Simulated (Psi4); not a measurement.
## C₂H₃P: energy and gradient calculation

- system: C₂H₃P (1-phosphapropyne), SMILES CC#P
- method: B3LYP/6-311+G**, RKS (Psi4 1.11)

The geometry comes from this level: GFN2-xTB.

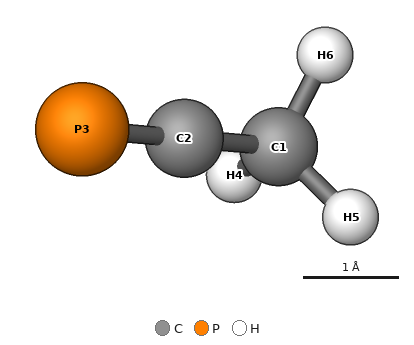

Figure 1. The structure as given in the input (ball-and-stick view, seen at a tilt; atoms are numbered from 1 in the order of the input).

## Input file (calc.py)
```python
import psi4

psi4.set_memory(1600000000)
psi4.set_num_threads(1)
psi4.set_output_file('c2h3p.out', False)

with open('c2h3p.xyz') as f:
    atoms = ''.join(f.readlines()[2:])
m = psi4.geometry('0 1\n' + atoms + 'symmetry c1')

options = {'basis': '6-311+G**', 'puream': True, 'e_convergence': 1e-09, 'd_convergence': 1e-08, 'scf_type': 'pk', 'dft_radial_points': 99, 'dft_spherical_points': 590}
psi4.set_options(options)

result, w = psi4.gradient("b3lyp", return_wfn=True)
psi4.oeprop(w, "WIBERG_LOWDIN_INDICES", "DIPOLE", "LOWDIN_CHARGES", title="B3LYP")
print('gradient / Eh bohr^-1')
print(result.np.round(6))
print(f'energy = {w.energy():.10f} Eh')
```

## File c2h3p.xyz
```
6
C2H3P
C     -0.307070     0.378420    -0.252970
C      0.501330    -0.611540     0.412090
P      1.366720    -1.683000     1.126570
H     -1.115860    -0.102770    -0.806950
H      0.299170     0.955060    -0.954190
H     -0.744280     1.063820     0.475440
```

Run on 1 thread of Intel Xeon (Granite Rapids), 64 GiB of memory available, shared host.

Launch command:
```bash
python calc.py
```

## The program's output
```
Psi4 1.11 release

gradient() will perform analytic gradient computation.

   => Loading Basis Set <=

    Name: 6-311+G**
    Role: ORBITAL
    Keyword: BASIS

         ---------------------------------------------------------
                                   SCF
                              RKS Reference
                        1 Threads,   1525 MiB Core
         ---------------------------------------------------------

  ==> Geometry <==

    Molecular point group: c1
    Full point group: C1

    Geometry (in Angstrom), charge = 0, multiplicity = 1:

       Center              X                  Y                   Z               Mass
    ------------   -----------------  -----------------  -----------------  -----------------
         C           -1.050043243488     1.292173490256    -0.865202447425    12.000000000000
         C           -0.241643243488     0.302213490256    -0.200142447425    12.000000000000
         P            0.623746756512    -0.769246509744     0.514337552575    30.973761998420
         H           -1.858833243488     0.810983490256    -1.419182447425     1.007825032230
         H           -0.443803243488     1.868813490256    -1.566422447425     1.007825032230
         H           -1.487253243488     1.977573490256    -0.136792447425     1.007825032230

  Running in c1 symmetry.

  Rotational constants: A =      5.32057  B =      0.16846  C =      0.16845 [cm^-1]
  Rotational constants: A = 159506.76489  B =   5050.15569  C =   5050.11854 [MHz]
  Nuclear repulsion =   80.771875287102290

  Charge       = 0
  Multiplicity = 1
  Electrons    = 30
  Nalpha       = 15
  Nbeta        = 15

  ==> Algorithm <==

  SCF Algorithm Type is PK.
  DIIS enabled.
  MOM disabled.
  Fractional occupation disabled.
  Guess Type is SAD.
  Energy threshold   = 1.00e-09
  Density threshold  = 1.00e-08
  Integral threshold = 1.00e-12

  ==> Primary Basis <==

  Basis Set: 6-311+G**
    Blend: 6-311+G**
    Number of shells: 46
    Number of basis functions: 92
    Number of Cartesian functions: 95
    Spherical Harmonics?: true
    Max angular momentum: 2

  ==> DFT Potential <==

   => LibXC <=

    Version 7.1.2

   => Composite Functional: B3LYP <=

    B3LYP Hyb-GGA Exchange-Correlation Functional

    Deriv               =              1
    GGA                 =           TRUE
    Meta                =          FALSE

    Exchange Hybrid     =           TRUE
    MP2 Hybrid          =          FALSE

   => Exchange Functionals <=

    0.0800   Slater exchange
    0.7200         Becke 88

   => Exact (HF) Exchange <=

    0.2000               HF

   => Correlation Functionals <=

    0.1900   Vosko, Wilk & Nusair (VWN5_RPA)
    0.8100   Lee, Yang & Parr

   => LibXC Density Thresholds  <==

    XC_HYB_GGA_XC_B3LYP:  1.00E-15

   => Molecular Quadrature <=

    Radial Scheme          =       TREUTLER
    Pruning Scheme         =           NONE
    Nuclear Scheme         =       TREUTLER

    Blocking Scheme        =         OCTREE
    BS radius alpha        =              1
    Pruning alpha          =              1
    Radial Points          =             99
    Spherical Points       =            590
    Total Points           =         337003
    Total Blocks           =           2464
    Max Points             =            256
    Max Functions          =             91
    Weights Tolerance      =       1.00E-15

  ==> Integral Setup <==

  Using in-core PK algorithm.
   Calculation information:
      Number of atoms:                   6
      Number of AO shells:              46
      Number of primitives:             81
      Number of atomic orbitals:        95
      Number of basis functions:        92

      Integral cutoff                 1.00e-12
      Number of threads:                 1

  Performing in-core PK
  Using 18305562 doubles for integral storage.
  We computed 532008 shell quartets total.
  Whereas there are 584821 unique shell quartets.

  ==> DiskJK: Disk-Based J/K Matrices <==

    J tasked:                  Yes
    K tasked:                  Yes
    wK tasked:                  No
    Memory [MiB]:              546
    Schwarz Cutoff:          1E-12

  Cached 50.0% of DFT collocation blocks in 0.369 [GiB].

  Minimum eigenvalue in the overlap matrix is 5.6731024799E-05.
  Reciprocal condition number of the overlap matrix is 7.0625228974E-06.
    Using symmetric orthogonalization.

  ==> Pre-Iterations <==

  SCF Guess: Superposition of Atomic Densities via on-the-fly atomic UHF (no occupation information).

   -------------------------
    Irrep   Nso     Nmo
   -------------------------
     A         92      92
   -------------------------
    Total      92      92
   -------------------------

  ==> Iterations <==

                        Total Energy        Delta E     RMS |[F,P]|

   @RKS iter SAD:  -418.78892818411828   -4.18789e+02   0.00000e+00
   @RKS iter   1:  -418.76947764479627    1.94505e-02   1.18201e-02 DIIS/ADIIS
   @RKS iter   2:  -416.96606910290410    1.80341e+00   1.94684e-02 DIIS/ADIIS
   @RKS iter   3:  -419.33579959695203   -2.36973e+00   2.81997e-03 DIIS/ADIIS
   @RKS iter   4:  -419.33749530794887   -1.69571e-03   2.73963e-03 DIIS/ADIIS
   @RKS iter   5:  -419.37195429201279   -3.44590e-02   2.71288e-04 DIIS/ADIIS
   @RKS iter   6:  -419.37219169987560   -2.37408e-04   1.25901e-04 DIIS/ADIIS
   @RKS iter   7:  -419.37225642196489   -6.47221e-05   4.68632e-05 DIIS
   @RKS iter   8:  -419.37226728475099   -1.08628e-05   3.46808e-06 DIIS
   @RKS iter   9:  -419.37226733872166   -5.39707e-08   5.43029e-07 DIIS
   @RKS iter  10:  -419.37226733995004   -1.22839e-09   9.00676e-08 DIIS
   @RKS iter  11:  -419.37226733999393   -4.38831e-11   1.86777e-08 DIIS
   @RKS iter  12:  -419.37226733999597   -2.04636e-12   1.18390e-09 DIIS
  Energy and wave function converged.

  ==> Post-Iterations <==

   Electrons on quadrature grid:
      Ntotal   =   29.9999999813 ; deviation = -1.874e-08

    Orbital Energies [Eh]
    ---------------------

    Doubly Occupied:

       1A    -77.034900     2A    -10.206473     3A    -10.197874
       4A     -6.534280     5A     -4.694364     6A     -4.694362
       7A     -4.692689     8A     -0.788283     9A     -0.672766
      10A     -0.492768    11A     -0.446710    12A     -0.446543
      13A     -0.351041    14A     -0.265742    15A     -0.265705

    Virtual:

      16A     -0.044232    17A     -0.044218    18A     -0.004069
      19A      0.027926    20A      0.040451    21A      0.044008
      22A      0.044021    23A      0.071166    24A      0.071189
      25A      0.094534    26A      0.134466    27A      0.134662
      28A      0.149032    29A      0.151354    30A      0.151712
      31A      0.155043    32A      0.193497    33A      0.236375
      34A      0.257717    35A      0.304914    36A      0.304944
      37A      0.427178    38A      0.427411    39A      0.427977
      40A      0.549137    41A      0.566708    42A      0.566884
      43A      0.597976    44A      0.597988    45A      0.660511
      46A      0.686047    47A      0.686081    48A      0.707005
      49A      0.734565    50A      0.734634    51A      0.782845
      52A      0.818050    53A      0.972865    54A      1.094157
      55A      1.094488    56A      1.215448    57A      1.318720
      58A      1.319387    59A      1.429219    60A      1.517893
      61A      1.518078    62A      1.544272    63A      1.544321
      64A      1.609575    65A      1.609631    66A      1.677728
      67A      1.790430    68A      1.925871    69A      1.926023
      70A      2.030893    71A      2.297958    72A      2.298205
      73A      2.373426    74A      2.495932    75A      2.496015
      76A      2.538521    77A      2.538863    78A      2.550336
      79A      2.836390    80A      2.836750    81A      2.861313
      82A      3.238722    83A      3.795429    84A      3.796437
      85A      3.876727    86A      7.059442    87A     13.855761
      88A     13.855782    89A     14.226735    90A     23.661208
      91A     23.994870    92A    163.233714

    Final Occupation by Irrep:
              A
    DOCC [    15 ]
    NA   [    15 ]
    NB   [    15 ]

  @RKS Final Energy:  -419.37226733999597

   => Energetics <=

    Nuclear Repulsion Energy =             80.7718752871022900
    One-Electron Energy =                -736.4370754762300066
    Two-Electron Energy =                 264.6819407127693466
    DFT Exchange-Correlation Energy =     -28.3890078636375485
    Empirical Dispersion Energy =           0.0000000000000000
    VV10 Nonlocal Energy =                  0.0000000000000000
    Total Energy =                       -419.3722673399959717

Computation Completed

Properties will be evaluated at   0.000000,   0.000000,   0.000000 [a0]

Properties computed using the SCF density matrix

 Multipole Moments:

 ------------------------------------------------------------------------------------
     Multipole            Electronic (a.u.)      Nuclear  (a.u.)        Total (a.u.)
 ------------------------------------------------------------------------------------

 L = 1.  Multiply by 2.5417464519 to convert [e a0] to [Debye]
 Dipole X            :          3.7572031           -4.1267977           -0.3695946
 Dipole Y            :         -4.6237299            5.0739046            0.4501748
 Dipole Z            :          3.0967281           -3.4003797           -0.3036515
 Magnitude           :                                                    0.6568575

 ------------------------------------------------------------------------------------

	total time  =          9 seconds =       0.15 minutes

         ------------------------------------------------------------
                                   SCF GRAD
         ------------------------------------------------------------

  ==> Geometry <==

    Molecular point group: c1
    Full point group: C1

    Geometry (in Angstrom), charge = 0, multiplicity = 1:

       Center              X                  Y                   Z               Mass
    ------------   -----------------  -----------------  -----------------  -----------------
         C           -1.050043243488     1.292173490256    -0.865202447425    12.000000000000
         C           -0.241643243488     0.302213490256    -0.200142447425    12.000000000000
         P            0.623746756512    -0.769246509744     0.514337552575    30.973761998420
         H           -1.858833243488     0.810983490256    -1.419182447425     1.007825032230
         H           -0.443803243488     1.868813490256    -1.566422447425     1.007825032230
         H           -1.487253243488     1.977573490256    -0.136792447425     1.007825032230

  Nuclear repulsion =   80.771875287102290

  ==> Basis Set <==

  Basis Set: 6-311+G**
    Blend: 6-311+G**
    Number of shells: 46
    Number of basis functions: 92
    Number of Cartesian functions: 95
    Spherical Harmonics?: true
    Max angular momentum: 2

  ==> DirectJKGrad: Integral-Direct SCF Gradients <==

    Gradient:                    1
    J tasked:                  Yes
    K tasked:                  Yes
    wK tasked:                  No
    Integrals threads:           1
    Schwarz Cutoff:          1E-12

  ==> DFT Potential <==

   => LibXC <=

    Version 7.1.2

   => Composite Functional: B3LYP <=

    B3LYP Hyb-GGA Exchange-Correlation Functional

    Deriv               =              1
    GGA                 =           TRUE
    Meta                =          FALSE

    Exchange Hybrid     =           TRUE
    MP2 Hybrid          =          FALSE

   => Exchange Functionals <=

    0.0800   Slater exchange
    0.7200         Becke 88

   => Exact (HF) Exchange <=

    0.2000               HF

   => Correlation Functionals <=

    0.1900   Vosko, Wilk & Nusair (VWN5_RPA)
    0.8100   Lee, Yang & Parr

   => LibXC Density Thresholds  <==

    XC_HYB_GGA_XC_B3LYP:  1.00E-15

   => Molecular Quadrature <=

    Radial Scheme          =       TREUTLER
    Pruning Scheme         =           NONE
    Nuclear Scheme         =       TREUTLER

    Blocking Scheme        =         OCTREE
    BS radius alpha        =              1
    Pruning alpha          =              1
    Radial Points          =             99
    Spherical Points       =            590
    Total Points           =         337003
    Total Blocks           =           2464
    Max Points             =            256
    Max Functions          =             91
    Weights Tolerance      =       1.00E-15

  -Total Gradient:
     Atom            X                  Y                   Z
    ------   -----------------  -----------------  -----------------
       1        0.002897614659    -0.003362179786     0.002521252834
       2       -0.009272452701     0.011863664703    -0.007768075659
       3        0.002134680180    -0.002881477367     0.001815519361
       4        0.002140192741    -0.000867645887     0.001608638074
       5        0.000334275168    -0.002295394813     0.001900033296
       6        0.001765319719    -0.002456418174    -0.000077741684

	total time  =          3 seconds =       0.05 minutes

Properties will be evaluated at   0.000000,   0.000000,   0.000000 [a0]

Properties computed using the B3LYP density matrix

 Multipole Moments:

 ------------------------------------------------------------------------------------
     Multipole            Electronic (a.u.)      Nuclear  (a.u.)        Total (a.u.)
 ------------------------------------------------------------------------------------

 L = 1.  Multiply by 2.5417464519 to convert [e a0] to [Debye]
 Dipole X            :          3.7572031           -4.1267977           -0.3695946
 Dipole Y            :         -4.6237299            5.0739046            0.4501748
 Dipole Z            :          3.0967281           -3.4003797           -0.3036515
 Magnitude           :                                                    0.6568575

 ------------------------------------------------------------------------------------
  Lowdin Charges: (a.u.)
   Center  Symbol    Alpha    Beta     Spin     Total
       1     C     3.07575  3.07575  0.00000 -0.15150
       2     C     3.24763  3.24763  0.00000 -0.49525
       3     P     7.29180  7.29180  0.00000  0.41640
       4     H     0.46155  0.46155  0.00000  0.07691
       5     H     0.46163  0.46163  0.00000  0.07674
       6     H     0.46165  0.46165  0.00000  0.07670

  Total alpha = 15.00000, Total beta = 15.00000, Total charge =  0.00000

  Wiberg Bond Indices using Orthogonal Lowdin Orbitals:

  Irrep: 1 Size: 6 x 6

                 1                   2                   3                   4                   5

    1     0.00000000000000     1.26068897934610     0.18712251513508     0.90737045885015     0.90757843306171
    2     1.26068897934610     0.00000000000000     3.20202811556414     0.06772000440876     0.06778800962420
    3     0.18712251513508     3.20202811556414     0.00000000000000     0.04391545033555     0.04376740617017
    4     0.90737045885015     0.06772000440876     0.04391545033555     0.00000000000000     0.03304933856864
    5     0.90757843306171     0.06778800962420     0.04376740617017     0.03304933856864     0.00000000000000
    6     0.90762282113902     0.06776949166467     0.04376605319140     0.03304469549206     0.03304619879047

                 6

    1     0.90762282113902
    2     0.06776949166467
    3     0.04376605319140
    4     0.03304469549206
    5     0.03304619879047
    6     0.00000000000000

  Atomic Valences:

 #  #
 Irrep: 1
      1:    4.170383207532052
      2:    4.665994600607866
      3:    3.520599540396333
      4:    1.085099947655151
      5:    1.085229386215191
      6:    1.085249260277607
```

## Standard output
```
gradient / Eh bohr^-1
[[ 2.8980e-03 -3.3620e-03  2.5210e-03]
 [-9.2720e-03  1.1864e-02 -7.7680e-03]
 [ 2.1350e-03 -2.8810e-03  1.8160e-03]
 [ 2.1400e-03 -8.6800e-04  1.6090e-03]
 [ 3.3400e-04 -2.2950e-03  1.9000e-03]
 [ 1.7650e-03 -2.4560e-03 -7.8000e-05]]
energy = -419.3722673400 Eh
```

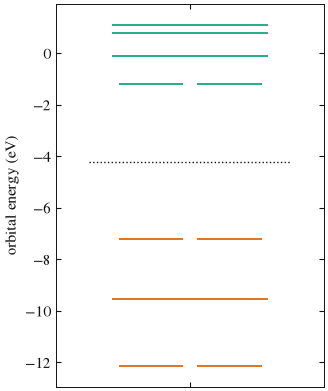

Figure 2. Orbital energies near the frontier; the dotted line parts filled from empty levels, and levels within 0.02 eV of each other stand side by side. Highest filled −7.23 eV, lowest empty −1.20 eV, 6.03 eV apart.

## Key numbers

```json
{"quantity": "outcome", "value": "converged"}
{"quantity": "total energy", "value": "−419.372267 hartree"}
{"quantity": "basis functions", "value": "92"}
{"quantity": "largest force", "value": "0.871 eV/Å"}
{"quantity": "HOMO", "value": "−7.23 eV"}
{"quantity": "LUMO", "value": "−1.20 eV"}
{"quantity": "dipole moment", "value": "1.67 D"}
{"quantity": "wall time", "value": "13 s"}
{"quantity": "peak memory", "value": "0.74 GiB"}
```
